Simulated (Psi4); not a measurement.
**C2H6Si: property calculation**

- system: C2H6Si, SMILES C[Si]C
- method: r2SCAN/3ZaPa-NR, RKS (Psi4 1.11)

The geometry comes from this level: PBE0-D4/def2-TZVP.

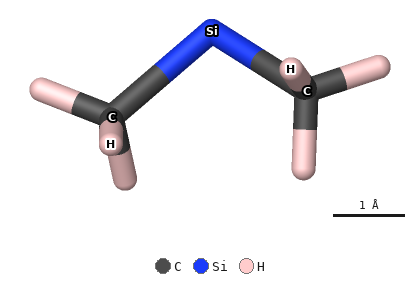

*The structure as given in the input (stick view, seen at a tilt).*

Bond lengths as drawn: C–H 1.09 to 1.10 Å and C–Si 1.90 Å.

## Results in brief

| quantity | value |
| --- | --- |
| outcome | converged |
| total energy | −369.229063 hartree |
| basis functions | 234 |
| HOMO | −5.12 eV |
| LUMO | −2.79 eV |
| dipole moment | 1.47 D |
| hardware | 1 thread of Intel Xeon @ 2.50GHz (Skylake/Cascade Lake), 16 GiB of memory available, shared host |
| wall time | 2.9 min |
| peak memory | 1.4 GiB |

## The input (calc.inp)
```
memory 1600 mb

molecule mol {
  C     -0.527400     1.047300    -0.805300
  Si     0.896800    -0.199700    -0.912800
  C      0.601900    -1.069400     0.746000
  H     -1.430700     0.480400    -1.082200
  H     -0.439700     1.875000    -1.511000
  H     -0.703500     1.436700     0.202600
  H     -0.455600    -1.193000     1.001000
  H      1.117900    -2.026600     0.837300
  H      1.028800    -0.397000     1.507100
  symmetry c1
}

set globals {
  basis 3ZaPa-NR
  reference rks
  puream true
  scf_type df
  dft_radial_points 99
  dft_spherical_points 590
}

energy_value, wavefunction = energy("r2scan", return_wfn=True)
oeprop(wavefunction, "DIPOLE", "QUADRUPOLE", "MULLIKEN_CHARGES", "LOWDIN_CHARGES", title="R2SCAN")
```

Launch command:
```bash
psi4 -n 1 calc.inp calc.out
```

## Output
```
Psi4 1.11 release

   => Loading Basis Set <=

    Name: 3ZAPA-NR
    Role: ORBITAL
    Keyword: BASIS

         ---------------------------------------------------------
                                   SCF
                              RKS Reference
                        1 Threads,   1525 MiB Core
         ---------------------------------------------------------

  ==> Geometry <==

    Molecular point group: c1
    Full point group: C1

    Geometry (in Angstrom), charge = 0, multiplicity = 1:

       Center              X                  Y                   Z               Mass
    ------------   -----------------  -----------------  -----------------  -----------------
         C           -0.959877131706     1.145110061234    -0.369502383123    12.000000000000
         SI           0.464322868294    -0.101889938766    -0.477002383123    27.976926534650
         C            0.169422868294    -0.971589938766     1.181797616877    12.000000000000
         H           -1.863177131706     0.578210061234    -0.646402383123     1.007825032230
         H           -0.872177131706     1.972810061234    -1.075202383123     1.007825032230
         H           -1.135977131706     1.534510061234     0.638397616877     1.007825032230
         H           -0.888077131706    -1.095189938766     1.436797616877     1.007825032230
         H            0.685422868294    -1.928789938766     1.273097616877     1.007825032230
         H            0.596322868294    -0.299189938766     1.942897616877     1.007825032230

  Running in c1 symmetry.

  Rotational constants: A =      0.56716  B =      0.23644  C =      0.17772 [cm^-1]
  Rotational constants: A =  17003.03930  B =   7088.32884  C =   5327.79431 [MHz]
  Nuclear repulsion =   97.704789447202899

  Charge       = 0
  Multiplicity = 1
  Electrons    = 32
  Nalpha       = 16
  Nbeta        = 16

  ==> Algorithm <==

  SCF Algorithm Type is DF.
  DIIS enabled.
  MOM disabled.
  Fractional occupation disabled.
  Guess Type is SAD.
  Energy threshold   = 1.00e-06
  Density threshold  = 1.00e-06
  Integral threshold = 1.00e-12

  ==> Primary Basis <==

  Basis Set: 3ZAPA-NR
    Blend: 3ZAPA-NR
    Number of shells: 90
    Number of basis functions: 234
    Number of Cartesian functions: 259
    Spherical Harmonics?: true
    Max angular momentum: 3

  ==> DFT Potential <==

   => LibXC <=

    Version 7.1.2

   => Composite Functional: R2SCAN <=

    r2SCAN Meta-GGA XC Functional  (0.1021/acs.jpclett.0c02405)

    Deriv               =              1
    GGA                 =           TRUE
    Meta                =           TRUE

    Exchange Hybrid     =          FALSE
    MP2 Hybrid          =          FALSE

   => Exchange Functionals <=

    1.0000   XC_MGGA_X_R2SCAN

   => Correlation Functionals <=

    1.0000   XC_MGGA_C_R2SCAN

   => LibXC Density Thresholds  <==

    XC_MGGA_C_R2SCAN:  1.00E-15
    XC_MGGA_X_R2SCAN:  1.00E-11

   => Molecular Quadrature <=

    Radial Scheme          =       TREUTLER
    Pruning Scheme         =           NONE
    Nuclear Scheme         =       TREUTLER

    Blocking Scheme        =         OCTREE
    BS radius alpha        =              1
    Pruning alpha          =              1
    Radial Points          =             99
    Spherical Points       =            590
    Total Points           =         501981
    Total Blocks           =           3590
    Max Points             =            256
    Max Functions          =            234
    Weights Tolerance      =       1.00E-15

   => Loading Basis Set <=

    Name: (3ZAPA-NR AUX)
    Role: JKFIT
    Keyword: DF_BASIS_SCF

  ==> Integral Setup <==

  DFHelper Memory: AOs need 0.393 GiB; user supplied 0.393 GiB.
  SCF_SUBTYPE=INCORE selected. In-core MEM_DF algorithm will be used.
  Using in-core AOs.

  ==> MemDFJK: Density-Fitted J/K Matrices <==

    J tasked:                   Yes
    K tasked:                    No
    wK tasked:                   No
    Memory [MiB]:               402
    Algorithm:                 Core
    Schwarz Cutoff:           1E-12
    Mask sparsity (%):       1.0812
    Fitting Condition:        1E-10

   => Auxiliary Basis Set <=

  Basis Set: (3ZAPA-NR AUX)
    Blend: AUG-CC-PVQZ-JKFIT
    Number of shells: 222
    Number of basis functions: 924
    Number of Cartesian functions: 1249
    Spherical Harmonics?: true
    Max angular momentum: 5

  Cached 10.0% of DFT collocation blocks in 0.719 [GiB].

  Minimum eigenvalue in the overlap matrix is 9.8477943517E-05.
  Reciprocal condition number of the overlap matrix is 6.6191224329E-06.
    Using symmetric orthogonalization.

  ==> Pre-Iterations <==

  SCF Guess: Superposition of Atomic Densities via on-the-fly atomic UHF (no occupation information).

   -------------------------
    Irrep   Nso     Nmo
   -------------------------
     A        234     234
   -------------------------
    Total     234     234
   -------------------------

  ==> Iterations <==

                           Total Energy        Delta E     RMS |[F,P]|

   @DF-RKS iter SAD:  -368.47324038239435   -3.68473e+02   0.00000e+00
   @DF-RKS iter   1:  -368.55227973077007   -7.90393e-02   5.00905e-03 ADIIS/DIIS
   @DF-RKS iter   2:  -367.76189256375972    7.90387e-01   6.32579e-03 ADIIS/DIIS
   @DF-RKS iter   3:  -369.20991053740971   -1.44802e+00   7.13444e-04 ADIIS/DIIS
   @DF-RKS iter   4:  -369.22680031249695   -1.68898e-02   2.49832e-04 ADIIS/DIIS
   @DF-RKS iter   5:  -369.22898229274551   -2.18198e-03   4.75082e-05 DIIS
   @DF-RKS iter   6:  -369.22905710485372   -7.48121e-05   1.35573e-05 DIIS
   @DF-RKS iter   7:  -369.22906251246388   -5.40761e-06   3.36954e-06 DIIS
   @DF-RKS iter   8:  -369.22906289383650   -3.81373e-07   6.19191e-07 DIIS
  Energy and wave function converged.

  ==> Post-Iterations <==

   Electrons on quadrature grid:
      Ntotal   =   32.0000011861 ; deviation = 1.186e-06

    Orbital Energies [Eh]
    ---------------------

    Doubly Occupied:

       1A    -65.843124     2A    -10.016644     3A    -10.016599
       4A     -5.201462     5A     -3.550589     6A     -3.541185
       7A     -3.538195     8A     -0.679566     9A     -0.648880
      10A     -0.417890    11A     -0.388002    12A     -0.385710
      13A     -0.363780    14A     -0.363058    15A     -0.276081
      16A     -0.188330

    Virtual:

      17A     -0.102527    18A      0.001748    19A      0.010428
      20A      0.029319    21A      0.036804    22A      0.046640
      23A      0.047308    24A      0.057285    25A      0.061703
      26A      0.069504    27A      0.086720    28A      0.088338
      29A      0.108677    30A      0.111061    31A      0.116053
      32A      0.119381    33A      0.119947    34A      0.126180
      35A      0.134377    36A      0.136821    37A      0.142122
      38A      0.147064    39A      0.149089    40A      0.168232
      41A      0.168764    42A      0.182785    43A      0.219974
      44A      0.237533    45A      0.256654    46A      0.259050
      47A      0.284605    48A      0.292945    49A      0.299696
      50A      0.303444    51A      0.309052    52A      0.315275
      53A      0.324411    54A      0.331021    55A      0.335147
      56A      0.347975    57A      0.350777    58A      0.360882
      59A      0.361932    60A      0.376964    61A      0.395370
      62A      0.403652    63A      0.410317    64A      0.418642
      65A      0.424422    66A      0.431376    67A      0.443366
      68A      0.469543    69A      0.477317    70A      0.480603
      71A      0.493702    72A      0.511408    73A      0.525021
      74A      0.529306    75A      0.531243    76A      0.582141
      77A      0.589839    78A      0.601073    79A      0.612655
      80A      0.628403    81A      0.636532    82A      0.664170
      83A      0.671843    84A      0.673735    85A      0.695100
      86A      0.718422    87A      0.719851    88A      0.758387
      89A      0.786174    90A      0.805323    91A      0.814649
      92A      0.842652    93A      0.845401    94A      0.871525
      95A      0.891560    96A      0.933105    97A      0.947187
      98A      0.982304    99A      0.986973   100A      1.013939
     101A      1.053942   102A      1.056062   103A      1.096529
     104A      1.123622   105A      1.131828   106A      1.140689
     107A      1.151305   108A      1.155272   109A      1.165633
     110A      1.179498   111A      1.204871   112A      1.250244
     113A      1.317092   114A      1.341334   115A      1.356756
     116A      1.384216   117A      1.404115   118A      1.406033
     119A      1.435110   120A      1.480974   121A      1.491809
     122A      1.501680   123A      1.543504   124A      1.562921
     125A      1.563906   126A      1.594042   127A      1.645130
     128A      1.699135   129A      1.713162   130A      1.759708
     131A      1.766775   132A      1.771661   133A      1.782478
     134A      1.830317   135A      1.839946   136A      1.852147
     137A      1.856653   138A      1.900489   139A      1.920002
     140A      1.954409   141A      1.954975   142A      2.102022
     143A      2.580023   144A      2.600470   145A      2.658324
     146A      2.672248   147A      2.727299   148A      2.730690
     149A      2.971831   150A      2.999633   151A      3.080727
     152A      3.093858   153A      3.120095   154A      3.147729
     155A      3.156392   156A      3.174667   157A      3.192200
     158A      3.203573   159A      3.253029   160A      3.263086
     161A      3.365037   162A      3.400432   163A      3.410159
     164A      3.417286   165A      3.435548   166A      3.461873
     167A      3.465687   168A      3.484218   169A      3.496472
     170A      3.520561   171A      3.598647   172A      3.614495
     173A      3.616473   174A      3.664131   175A      3.698556
     176A      3.708605   177A      3.747706   178A      3.807121
     179A      3.827884   180A      3.894956   181A      3.967172
     182A      4.002582   183A      4.046391   184A      4.062392
     185A      4.087885   186A      4.092492   187A      4.121208
     188A      4.123066   189A      4.245195   190A      4.302630
     191A      4.309306   192A      4.344387   193A      4.354389
     194A      4.440226   195A      4.659789   196A      4.675011
     197A      4.696616   198A      4.722314   199A      4.751228
     200A      4.755774   201A      4.774044   202A      4.793291
     203A      4.807843   204A      4.828354   205A      4.878629
     206A      4.952440   207A      5.054654   208A      5.057583
     209A      5.087358   210A      5.107045   211A      5.118585
     212A      5.124660   213A      5.147967   214A      5.215639
     215A      5.262999   216A      5.371427   217A      5.444852
     218A      5.461431   219A      5.472712   220A      5.492196
     221A      5.496903   222A      5.528051   223A      5.674957
     224A      5.675489   225A      5.724140   226A      5.739123
     227A      5.752727   228A      5.767650   229A      6.649123
     230A      6.659143   231A      6.691007   232A      6.702596
     233A     12.372484   234A     12.897175

    Final Occupation by Irrep:
              A
    DOCC [    16 ]
    NA   [    16 ]
    NB   [    16 ]

  @DF-RKS Final Energy:  -369.22906289383650

   => Energetics <=

    Nuclear Repulsion Energy =             97.7047894472028986
    One-Electron Energy =                -701.2296169099508916
    Two-Electron Energy =                 268.1782660286372675
    DFT Exchange-Correlation Energy =     -33.8825014597257450
    Empirical Dispersion Energy =           0.0000000000000000
    VV10 Nonlocal Energy =                  0.0000000000000000
    Total Energy =                       -369.2290628938364989

Computation Completed

Properties will be evaluated at   0.000000,   0.000000,   0.000000 [a0]

Properties computed using the SCF density matrix

 Multipole Moments:

 ------------------------------------------------------------------------------------
     Multipole            Electronic (a.u.)      Nuclear  (a.u.)        Total (a.u.)
 ------------------------------------------------------------------------------------

 L = 1.  Multiply by 2.5417464519 to convert [e a0] to [Debye]
 Dipole X            :          2.8518098           -3.2500799           -0.3982701
 Dipole Y            :         -0.6251927            0.7124682            0.0872755
 Dipole Z            :         -2.9270135            3.3359784            0.4089649
 Magnitude           :                                                    0.5774845

 ------------------------------------------------------------------------------------

	total time  =        172 seconds =       2.87 minutes

Properties will be evaluated at   0.000000,   0.000000,   0.000000 [a0]

Properties computed using the R2SCAN density matrix

 Multipole Moments:

 ------------------------------------------------------------------------------------
     Multipole            Electronic (a.u.)      Nuclear  (a.u.)        Total (a.u.)
 ------------------------------------------------------------------------------------

 L = 1.  Multiply by 2.5417464519 to convert [e a0] to [Debye]
 Dipole X            :          2.8518098           -3.2500799           -0.3982701
 Dipole Y            :         -0.6251927            0.7124682            0.0872755
 Dipole Z            :         -2.9270135            3.3359784            0.4089649
 Magnitude           :                                                    0.5774845

 L = 2.  Multiply by 1.3450342976 to convert [e a0^2] to [Debye ang]
 Quadrupole XX       :        -78.2835267           56.6206682          -21.6628584
 Quadrupole XY       :         48.4411563          -47.5449358            0.8962205
 Quadrupole XZ       :         -6.5828405            8.5733422            1.9905018
 Quadrupole YY       :       -110.6020510           90.2305950          -20.3714561
 Quadrupole YZ       :         53.2300893          -53.1136452            0.1164441
 Quadrupole ZZ       :        -99.9364447           77.9419444          -21.9945004
 Traceless XX        :         17.9904808          -18.3104010           -0.3199201
 Traceless YY        :        -14.3280436           15.2995258            0.9714822
 Traceless ZZ        :         -3.6624373            3.0108752           -0.6515621

 ------------------------------------------------------------------------------------
  Mulliken Charges: (a.u.)
   Center  Symbol    Alpha    Beta     Spin     Total
       1     C     3.28713  3.28713  0.00000 -0.57426
       2    SI     6.85776  6.85776  0.00000  0.28448
       3     C     3.28711  3.28711  0.00000 -0.57421
       4     H     0.42537  0.42537  0.00000  0.14926
       5     H     0.42659  0.42659  0.00000  0.14683
       6     H     0.43204  0.43204  0.00000  0.13592
       7     H     0.43186  0.43186  0.00000  0.13629
       8     H     0.42673  0.42673  0.00000  0.14653
       9     H     0.42542  0.42542  0.00000  0.14916

   Total alpha = 16.00000, Total beta = 16.00000, Total charge =  0.00000

  Lowdin Charges: (a.u.)
   Center  Symbol    Alpha    Beta     Spin     Total
       1     C     3.16994  3.16994  0.00000 -0.33989
       2    SI     6.50272  6.50272  0.00000  0.99456
       3     C     3.16988  3.16988  0.00000 -0.33976
       4     H     0.52363  0.52363  0.00000 -0.04726
       5     H     0.53238  0.53238  0.00000 -0.06476
       6     H     0.52272  0.52272  0.00000 -0.04544
       7     H     0.52270  0.52270  0.00000 -0.04541
       8     H     0.53239  0.53239  0.00000 -0.06477
       9     H     0.52364  0.52364  0.00000 -0.04727

  Total alpha = 16.00000, Total beta = 16.00000, Total charge = -0.00000

    Psi4 run time: 0:02:51.94
```

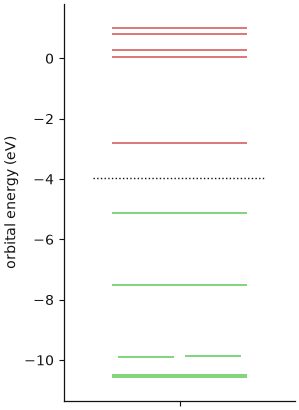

*Orbital energies near the frontier; the dotted line parts filled from empty levels, and levels within 0.02 eV of each other stand side by side.*

Highest filled −5.12 eV, lowest empty −2.79 eV, 2.33 eV apart.
